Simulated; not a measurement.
**What other settings do to the phonons of LuBH6 (built on the sites of a database entry of LaAlH6)**

Which inputs matter for the phonons of LuBH6 (built on the sites of a database entry of LaAlH6), and which break the run?

Method: DFT PBEsol, scalar-relativistic, plane waves, PAW.

The structure was built from a prototype and need not be the compound's stable phase.

### Step 1. Set-up

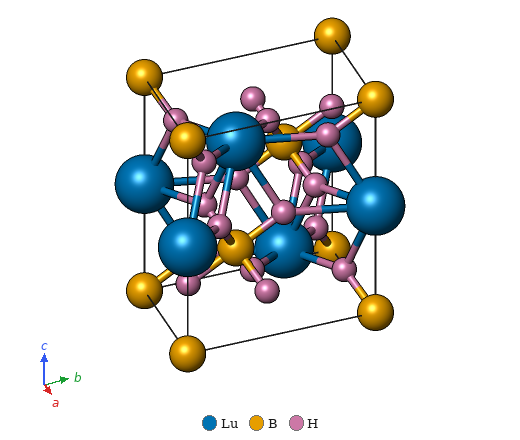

The cell as given, slightly off an axis (lutetium blue, boron orange, hydrogen pink). This picture shows the conventional cell, with its axes. Bonds to atoms that aren't drawn are left out. Some periodic images of atoms are drawn too.

### Step 2. Zone-centre response

The cell comes from relaxations at this level that are not shown. The zone centre comes first: it holds the modes that light can see, as far as symmetry allows. No field response is asked, since the mesh shows no gap.

The input, input.yaml:

```yaml
crystal:
  lattice:
    - [2.9086897087, 1.6793343249, 1.7438125415]
    - [-2.9086897087, 1.6793343249, 1.7438125415]
    - [0.0, -3.358664034, 1.7438169867]
  atoms:
    - { symbol: Lu, position: [0.5, 0.5, 0.5] }
    - { symbol: B, position: [0.0, 0.0, 0.0] }
    - { symbol: H, position: [0.9288845314, 0.2703625164, 0.2703625164] }
    - { symbol: H, position: [0.2703625164, 0.9288845314, 0.2703625164] }
    - { symbol: H, position: [0.2703625164, 0.2703625164, 0.9288845314] }
    - { symbol: H, position: [0.0711154686, 0.7296374836, 0.7296374836] }
    - { symbol: H, position: [0.7296374836, 0.0711154686, 0.7296374836] }
    - { symbol: H, position: [0.7296374836, 0.7296374836, 0.0711154686] }
kpoints:
  mp_grid: { grid: [10, 10, 10] }
hamiltonian:
  xc: pbesol
scf:
  occupations: { method: methfessel_paxton, width: 0.15 }
output:
  eigenvalues: true
phonons:
  method: dfpt
```

Launch:

```bash
$ dft run input.yaml --threads 8 --pin off --max-ram 14336MiB --backend cpu --events-out ev --progress --plain --runs-dir out
```

Numbers of over 12 decimals in the logs are rounded to 6 here.

The log of the run:

```text
Engine: dft, aarch64-unknown-linux-gnu
Pseudopotentials: kind: paw
Pseudopotential: Lu, paw, valence charge 25, recommended cutoff 420 eV (normal), Lu.paw
Pseudopotential: B, paw, valence charge 3, recommended cutoff 420 eV (normal), B.paw
Pseudopotential: H, paw, valence charge 1, recommended cutoff 420 eV (normal), H.paw
Functional definition: PBEsol
  exchange = pbesol_x
  correlation = pbesol_c
Crystal: 8 atoms, lattice volume = 51.108 Å³
Basis set: ecut = 420 eV, 983 PW (Γ), exchange–correlation on 54×54×54 points (8 copies of the dense FFT grid, shifted against one another)
Bands: 25, of which v1, the nominal top of the filled ones, is band 17 counted from 1 (16 counted from 0)
Symmetry: 12 space group operations
k-points: 504 of 1000 (irreducible under 1 space group operation, time reversal used)
Non-local potential: Lu, projectors of the file, l = 0: 3, l = 1: 2, l = 2: 2, l = 3: 3
Non-local potential: B, projectors of the file, l = 0: 2, l = 1: 2, l = 2: 1
Non-local potential: H, projectors of the file, l = 0: 2, l = 1: 1
PAW form: soft (Blöchl's): semilocal exchange-correlation on the pseudo side does not see the compensation charge
PAW frozen core: Lu, regenerated for the run's functional, and the local potential with it (the file was generated under x = pbe(κ = 0.804, μ = 0.219515), c = pbe(β = 0.066725))
PAW frozen core: B, regenerated for the run's functional, and the local potential with it (the file was generated under x = pbe(κ = 0.804, μ = 0.219515), c = pbe(β = 0.066725))
PAW one-centre angular grid: Lu, 590 points (default); XC on 64 Gauss nodes
PAW one-centre angular grid: B, 110 points (default); XC on 64 Gauss nodes
PAW one-centre angular grid: H, 110 points (default); XC on 64 Gauss nodes
Initial density: superposition of atomic densities (neutral atoms: chi_scale 0, normalization atom), corrected by the library's trained network
Initial wavefunctions: pseudopotential atomic-orbital guess
Functional: x = pbesol(κ = 0.804, μ = 0.123457), c = pbesol(β = 0.046)
SCF iter   1: F=—  HF=-14858.753302 eV  |F-HF|=—  |Δ(HF+E_count)|=         —  Δρ=6.82e-3  dr2=3.33e-2  ethr=1.77e-3  ⟨swp⟩=5.6  Hψ=67780  notcnv=0  defer=3
preconditioner: auto → none  [insulator: Δε(μ)=0.129 eV  Ē_g=14.616 eV  σ=0.150 eV  W_gap=0.51  n_scr=12 (ndim 8)  ℏωp=29.4 eV  f_vac=0.000  D(μ)=0.23/eV (n_scr^D=0)  ε∞_Penn≈5.0]
SCF iter   2: F=—  HF=-14858.744221 eV  |F-HF|=—  |Δ(HF+E_count)|=   9.08e-3  S|Δr|=    0.00e0  Δρ=2.61e-3  dr2=4.51e-3  ethr=9.79e-5  ⟨swp⟩=2.4  Hψ=26813  notcnv=0  defer=448
SCF iter   3: F=—  HF=-14858.742887 eV  |F-HF|=—  |Δ(HF+E_count)|=   1.33e-3  S|Δr|=    0.00e0  Δρ=1.62e-3  dr2=6.03e-4  ethr=1.33e-5  ⟨swp⟩=2.9  Hψ=24333  notcnv=0  defer=448
SCF iter   4: F=—  HF=-14858.742806 eV  |F-HF|=—  |Δ(HF+E_count)|=   8.16e-5  S|Δr|=    0.00e0  Δρ=5.60e-4  dr2=9.90e-5  ethr=1.77e-6  ⟨swp⟩=2.7  Hψ=25081  notcnv=0  defer=448
SCF iter   5: F=—  HF=-14858.742773 eV  |F-HF|=—  |Δ(HF+E_count)|=   3.31e-5  S|Δr|=    0.00e0  Δρ=1.44e-4  dr2=4.20e-6  ethr=2.91e-7  ⟨swp⟩=2.0  Hψ=20175  notcnv=0  defer=448
SCF iter   6: F=—  HF=-14858.742776 eV  |F-HF|=—  |Δ(HF+E_count)|=   3.20e-6  S|Δr|=    0.00e0  Δρ=2.45e-5  dr2=1.09e-7  ethr=1.24e-8  ⟨swp⟩=2.1  Hψ=20177  notcnv=0  defer=448
SCF iter   7: F=—  HF=-14858.742776 eV  |F-HF|=—  |Δ(HF+E_count)|=   1.76e-7  S|Δr|=    0.00e0  Δρ=3.76e-6  dr2=2.54e-9  ethr=3.20e-10  ⟨swp⟩=2.2  Hψ=20196  notcnv=0  defer=448
SCF iter   8: F=—  HF=-14858.742776 eV  |F-HF|=—  |Δ(HF+E_count)|=   1.16e-9  S|Δr|=    0.00e0  Δρ=8.23e-7  dr2=9.26e-11  ethr=7.47e-12  ⟨swp⟩=2.2  Hψ=20241  notcnv=0  defer=448
SCF iter   9: F=-14858.742776 eV  HF=-14858.742776 eV  |F-HF|=3.64e-12  |Δ(HF+E_count)|=  5.09e-11  S|Δr|=    0.00e0  Δρ=4.36e-8  dr2=3.32e-13  ethr=1.00e-12  ⟨swp⟩=14.1  Hψ=94212  notcnv=0
SCF 1 converged in 9 iterations: F = -14858.742776 eV  dr2 = 3.32e-13
  greatest PAW one-centre occupation: 0.998 electrons in one spin orbital (limit 2), on the Lu atom at site 0 (counted from 0), in its partial waves of l = 0
DFPT response loops at Γ: preconditioner auto → Kerker (q_TF=auto, 2.549 Å⁻¹) (partly filled bands, converged f_vac=0.000); β = 1.00, the filter's whole step (`scf.mixing.beta` (0.50) is not read by the response loops under this deck's `scf.mixing.preconditioner`; to damp them name `kerker` or `kerker_dos`, under which they read `scf.mixing.beta`, and type it under 1.00, their step now; both keys bind the ground state too); Broyden in place of MSR1
SCF converged after 9 iterations
Stability not checked: this state was not tested for a lower state beside it, because cold or Methfessel-Paxton smearing, or corrected tetrahedra, fill the levels in a way that the test cannot read (fill_not_monotonic; see scf.lower_state_search)
Free energy (F): -14858.742776 eV
Harris-Foulkes:  -14858.742776 eV  (|F-HF|=3.64e-12)
Internal energy: -14858.742798 eV  (E = F + TS)
E sigma→0 (E₀):  -14858.742782 eV
Entropy (-TS):   0.000022 eV (0.003 meV/atom)
Fermi energy:    9.971526 eV
Step filling:    the computed levels leave a gap of 0.0239 eV = 0.2 smearing widths at the electron count; against every level under it full and every level over it empty, smearing changes F+E_penalty+E_count by -0.121 meV and its σ→0 estimate by -0.126 meV
--- Per-component energies (eV) ---
  E_band       = -66.799791
  E_kinetic    = 553.966343
  E_local      = -7480.313623  (includes V_loc(G=0)·N_el)
  E_nonlocal   = 600.131061
  E_hartree    = 3142.098282
  E_xc         = -304.447713
  E_vxc        = -368.733966  (∫ρ·V_xc dr)
  E_paw        = -7332.987699  (= ΣΔE_a)
  E_vpaw       = 343.960958  (= ΣTr[D̂ρ^β])
  E_aug_tail   = -0.007174  (compensation charges beyond the density's cutoff)
  E_ewald      = -4038.389155
  E_core_change = 1.206879  (= ΣΔE_core)
  E_smearing   = 0.000022  (= −TS)
  E_closure    = -0.000000  (closes the sum)
  Σ components = -14858.742776   (vs F -14858.742776, Δ=0.00e0)
--- Band table (eV; the first three rows and the last of 504) ---
  k-point 0: bands = [... 13 lower, 5.9283, 5.9283, 6.6804, 6.6804, 9.4880, 13.0288, 13.0288, 15.3088, ... 4 higher]
  k-point 1: bands = [... 13 lower, 5.7086, 5.7500, 7.0576, 7.1686, 9.7689, 12.9698, 13.1970, 15.5215, ... 4 higher]
  k-point 2: bands = [... 13 lower, 5.4380, 5.5573, 7.7947, 7.8776, 10.4264, 12.8520, 13.6612, 15.4406, ... 4 higher]
  k-point 503: bands = [... 13 lower, 5.2750, 5.3255, 6.6535, 6.6535, 13.7723, 14.2020, 14.2020, 15.0963, ... 4 higher]
--- Phonons (Γ-DFPT): 6 representative perturbations + reference, on 504 of 1000 k-points (Σ response iterations 23) ---
  k mesh reduced under 1 symmetry operation, with k and −k counted as one. Each operation leaves every solved perturbation unchanged. A smaller set is not used because it would not reduce the number of displacements times k-points to solve
  ASR residual: 1.423e-5 → 0.000e0 eV/Å²; symmetrization residual: 3.887e-4 eV/Å²
  ASR residual per site (eV/Å²): 1.01e-5 1.42e-5 8.72e-6 8.72e-6 9.24e-6 8.72e-6 8.72e-6 9.24e-6
  Γ frequencies (cm⁻¹): -56.34 0.00 0.00 0.00 219.25 219.25 440.55 607.57 617.82 617.82 837.70 872.75 872.75 1178.23 1178.23 1193.15 1193.15 1209.59 1209.59 1348.04 1348.04 1381.37 1456.60 1827.43
  non-analytic LO–TO correction: not included (Born effective charges unavailable; polar crystals: no LO–TO splitting at Γ)
```

Run time: 74 s. Hardware: 8 threads of Arm Neoverse V1, shared host; peak memory 2 GiB; 8.8 min of CPU time.

The column dr2 measures how far the density is from self-consistency, as an energy; F and HF (Harris–Foulkes) agree once it is small.

This step gave:

| Item | Value |
| --- | --- |
| volume per atom | 6.388 Å³ |
| gap on the k-mesh | 0 eV |
| sum-rule residual before enforcement | 1.42e-5 eV/Å² |
| point group | -3m |
| highest optical mode at the zone centre (no LO-TO term) | 1827 cm⁻¹ |
| lowest optical zone-centre mode | -56.34 cm⁻¹ |

Patterns of degenerate modes are one choice out of their space. Modes at Γ, with each element's share of the kinetic energy (negative means imaginary):

```csv
mode,frequency (cm⁻¹),symmetry,Lu %,B %,H %
1,-56.3,A2g,0,0,100
2,0.0,acoustic,91,6,3
3,0.0,acoustic,91,6,3
4,0.0,acoustic,91,6,3
5,219.2,Eu,9,58,33
6,219.2,Eu,9,58,33
7,440.6,A2u,8,84,8
8,607.6,A2u,1,8,91
9,617.8,Eu,0,35,65
10,617.8,Eu,0,35,65
11,837.7,A1u,0,0,100
12,872.8,Eg,0,0,100
13,872.8,Eg,0,0,100
14,1178.2,Eu,0,1,99
15,1178.2,Eu,0,1,99
16,1193.2,Eu,0,1,99
17,1193.2,Eu,0,1,99
18,1209.6,Eg,0,0,100
19,1209.6,Eg,0,0,100
20,1348.0,Eg,0,0,100
21,1348.0,Eg,0,0,100
22,1381.4,A1g,0,0,100
23,1456.6,A2u,0,2,98
24,1827.4,A1g,0,0,100
```

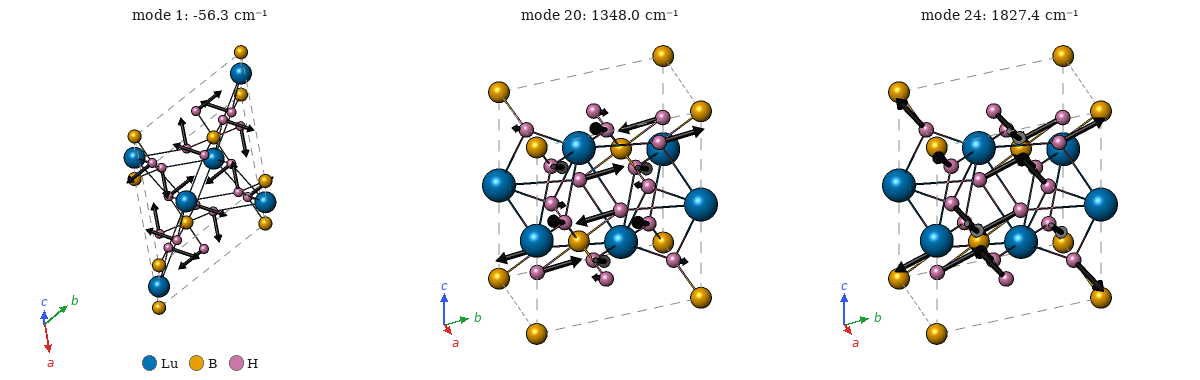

Displacement patterns of modes 1, 20 and 24 at Γ; arrows are exaggerated. Bonds to atoms that aren't drawn are left out. Some periodic images of atoms are drawn too.

Before it was imposed, the acoustic sum rule was missed by 1.4e-5 eV/Å². Small misses are needed for a sound result but don't prove that mesh and cutoff are converged. The lowest optical mode is imaginary, 56.3i cm⁻¹, so the energy falls along it.

### Step 3. Phonons on a q mesh

Stability and thermal properties need the whole zone. Linear response on a 2×2×2 q mesh gives force constants as far as a supercell of that size would.

input.yaml, as its differences from that of step 2:

```diff
@@ -24 +24,8 @@
   method: dfpt
+  qmesh: [2, 2, 2]
+  temperatures: { t_max: 1000, t_step: 50 }
+  qpath:
+    path:
+      - [[0.0, 0.0, 0.0], [0.5, 0.0, 0.0], [0.5, -0.5, 0.5], [0.34637803, -0.65362197, 0.34637803]]
+      - [[0.34637803, 0.34637803, 0.34637803], [0.0, 0.0, 0.0], [0.5, -0.5, 0.0]]
+    npoints: 10
```

The log of the run:

```text
Warning: phonons: the dynamical matrix that this run interpolates holds no multipole term above the dipole-dipole one, and a site of this crystal is no centre of inversion, so its interpolated transverse optical and acoustic branches and sound speeds can stay off near Gamma, and the density of states and the thermodynamics with them. What a run solves at a wave vector of phonons.qpoints, Gamma apart, where the deck admits one, is free of this, and under fd what a larger phonons.supercell samples
[...]
Crystal: 8 atoms, lattice volume = 51.108 Å³
Basis set: ecut = 420 eV, 983 PW (Γ), exchange–correlation on 54×54×54 points (8 copies of the dense FFT grid, shifted against one another)
Bands: 25, of which v1, the nominal top of the filled ones, is band 17 counted from 1 (16 counted from 0)
Symmetry: 12 space group operations
k-points: 116 of 1000
[...]
SCF iter   1: F=—  HF=-14858.753332 eV  |F-HF|=—  |Δ(HF+E_count)|=         —  Δρ=6.83e-3  dr2=3.33e-2  ethr=1.77e-3  ⟨swp⟩=5.7  Hψ=15598  notcnv=0  defer=1
[...]
SCF iter   9: F=-14858.742776 eV  HF=-14858.742776 eV  |F-HF|=0.00e0  |Δ(HF+E_count)|=  5.46e-11  S|Δr|=    0.00e0  Δρ=4.30e-8  dr2=3.20e-13  ethr=1.00e-12  ⟨swp⟩=14.0  Hψ=21501  notcnv=0
SCF 1 converged in 9 iterations: F = -14858.742776 eV  dr2 = 3.20e-13
[...]
iter 1 solved again at ethr=3.24e-8 eV; its pass at ethr=3.10e-3 eV (dr2=1.10e-5 eV) is discarded
SCF iter   1: F=—  HF=-14858.742776 eV  |F-HF|=—  |Δ(HF+E_count)|=         —  Δρ=7.21e-7  dr2=1.29e-10  ethr=3.24e-8  ⟨swp⟩=5.0  Hψ=26967  notcnv=0
eigensolver tolerance schedule: the retry pair's looser diagonalisation over-reported the residual by 85085.01 of it (diagonalisation noise at 7.95 of the residual, at the tolerance the schedule requests for it); recorded, not acted on — ethr = c·dr2/N_el stays at c = 1.0e-1
[...]
SCF iter   2: F=—  HF=-14858.742776 eV  |F-HF|=—  |Δ(HF+E_count)|=   3.34e-9  S|Δr|=    0.00e0  Δρ=3.80e-7  dr2=3.85e-11  ethr=1.00e-12  ⟨swp⟩=4.7  Hψ=9374  notcnv=0
[...]
SCF iter   4: F=-14858.742776 eV  HF=-14858.742776 eV  |F-HF|=5.46e-12  |Δ(HF+E_count)|=  1.82e-12  S|Δr|=    0.00e0  Δρ=1.66e-7  dr2=5.82e-12  ethr=1.00e-12  ⟨swp⟩=5.9  Hψ=11677  notcnv=0
SCF 2 converged in 4 iterations: F = -14858.742776 eV  dr2 = 5.82e-12
phonons: the bands overlap, so this run is a metal and interpolates without the dipole-dipole term. If the crystal is really an insulator or semiconductor, its LO-TO splitting is missing
NSCF: frozen V_eff on 116 k-points
WARN: eigensolver did not converge in 29 slots of this pass, the one above among them; of largest residual over every band (k=111): 1 band(s) unlocked (lowest unlocked band 24, counted from 0; max residual 1.10e-1 eV among the unlocked bands, 1.10e-1 eV over every band); of lowest unlocked band (k=1): band 24
[...]
DFPT response loops at q = (0, 0, 0) (fractional): preconditioner auto → Kerker (q_TF=auto, 2.549 Å⁻¹) (partly filled bands, converged f_vac=0.000); β = 1.00, the filter's whole step (`scf.mixing.beta` (0.50) is not read by the response loops under this deck's `scf.mixing.preconditioner`; to damp them name `kerker` or `kerker_dos`, under which they read `scf.mixing.beta`, and type it under 1.00, their step now; both keys bind the ground state too); Broyden in place of MSR1
[...]
SCF converged after 9 iterations
[...]
Free energy (F): -14858.742776 eV
[...]
Internal energy: -14858.742798 eV  (E = F + TS)
E sigma→0 (E₀):  -14858.742782 eV
Entropy (-TS):   0.000022 eV (0.003 meV/atom)
Fermi energy:    9.971526 eV
[...]
--- Band table (eV; the first three rows and the last of 116) ---
  k-point 0: bands = [... 13 lower, 5.9283, 5.9283, 6.6804, 6.6804, 9.4880, 13.0288, 13.0288, 15.3088, ... 4 higher]
  k-point 1: bands = [... 13 lower, 5.7086, 5.7500, 7.0576, 7.1686, 9.7689, 12.9698, 13.1970, 15.5215, ... 4 higher]
  k-point 2: bands = [... 13 lower, 5.4380, 5.5573, 7.7947, 7.8776, 10.4264, 12.8520, 13.6612, 15.4406, ... 4 higher]
  k-point 115: bands = [... 13 lower, 5.2750, 5.3255, 6.6535, 6.6535, 13.7723, 14.2020, 14.2020, 15.0963, ... 4 higher]
--- Phonons (Γ-DFPT): 6 representative perturbations + reference (Σ response iterations 21) ---
  ASR residual: 1.490e-5 → 0.000e0 eV/Å²; symmetrization residual: 1.480e-6 eV/Å²
[...]
--- Phonons (arbitrary-q DFPT): 4 irreducible q on the 2×2×2 mesh ---
  q = [0.0000, 0.0000, 0.0000] (star 1, of the zone-centre solve; hermiticity 1.22e-7, symmetrization 6.11e-8): -56.33 -0.00 0.00 0.00 219.25 219.25 440.55 607.57 617.82 617.82 837.70 872.75 872.75 1178.23 1178.23 1193.16 1193.16 1209.59 1209.59 1348.04 1348.04 1381.37 1456.60 1827.43
  q = [0.0000, 0.0000, -0.5000] (star 3, 12 solved perturbations in 4050 linear systems a pass and spin channel, the states on 504 of 1000 k-point pairs; hermiticity 3.74e-8, symmetrization 3.99e-13): 59.81 83.37 146.53 299.68 300.77 367.96 496.35 694.51 702.26 757.15 823.07 850.42 976.94 1080.68 1108.80 1163.19 1194.53 1260.90 1277.88 1299.37 1364.99 1431.21 1557.41 1776.81
  q = [0.0000, -0.5000, -0.5000] (star 3, 9 solved perturbations on 504 of 1000 k-point pairs; hermiticity 8.42e-8, symmetrization 3.34e-8): 15.15 80.78 85.54 292.59 399.15 464.82 503.57 676.13 723.20 790.23 849.89 870.82 929.92 1093.52 1174.40 1200.30 1214.39 1233.11 1258.66 1351.21 1365.40 1434.99 1503.23 1786.72
[...]
sum rule: each row above includes the acoustic sum rule's correction from the zone centre's row sums; it moved no ω² by more than (1.62 cm⁻¹)²
  mesh force constants: q→R imaginary residual 3.90e-17; ASR residual 1.490e-5 → 0.000e0 eV/Å²; symmetrization residual 7.994e-15 eV/Å²
  interpolated dispersion: 52 rows × 24 modes
  density of states and harmonic sums: on the 18×18×18 q-mesh, interpolated from the force constants of a 2×2×2 supercell (no non-analytic term)
  largest difference from the sums on the solved wave vectors: F 4.76e-2 eV, S 8.95e-5 and C_V 4.18e-5 eV/K
  zero-point energy: 1.309858 eV/cell   skipped modes (ω ≤ 0): 14, of them read as no rigid motion or as one in doubt: 11 (1.355e-2 modes/cell left out, lowest -56.33 cm⁻¹)   left out of the sums: 5.86e-4 of the cell's modes: C_V's classical limit lies that fraction below 3 k_B per atom; for a crystal, a wire or a layer, F and S can be off by more, and a phonons.interpolated_qmesh denser along its periods is the remedy for the sampling
```

Run time: 4.5 min. Hardware: 8 threads; peak memory 1.8 GiB.

This step gave:

| Property | Result |
| --- | --- |
| sum-rule residual before enforcement | 1.49e-5 eV/Å² |
| lowest frequency on the path | -56.33 cm⁻¹ |
| highest frequency on the path or at a solved wavevector | 1840 cm⁻¹ |
| lowest optical zone-centre mode | -56.33 cm⁻¹ |
| lowest mode on the q mesh (acoustic modes at Γ apart) | -56.33 cm⁻¹ |

Frequencies (cm⁻¹) solved at each irreducible wavevector; negative means imaginary. Frequencies by wavevector, by row:

```csv
q in reciprocal lattice units,star,mode 1,mode 2,mode 3,mode 4,mode 22,mode 23,mode 24
0 0 0,1,-56.3,0,0,0,1381,1457,1827
0 0 -0.5,3,59.8,83.4,146.5,299.7,1431,1557,1777
0 -0.5 -0.5,3,15.2,80.8,85.5,292.6,1435,1503,1787
-0.5 -0.5 -0.5,1,93.8,93.8,145.7,387.4,1363,1553,1791
```

Symmetry leaves 4 wavevectors to solve. The lowest mode among them, the acoustic zeros apart, lies at Γ and is imaginary, 56.3i cm⁻¹, so the energy falls along it.

[end of part 1 of 2]

[Logs are printed without paths, hosts, clocks, repeated set-up lines and the standing remarks that a program may print on its own settings, such as how far it seeks lower states.]

[Hosts, paths, dates, database ids (printed as entryN), source tags and the programs' standing remarks are cut or masked in the printed files.]
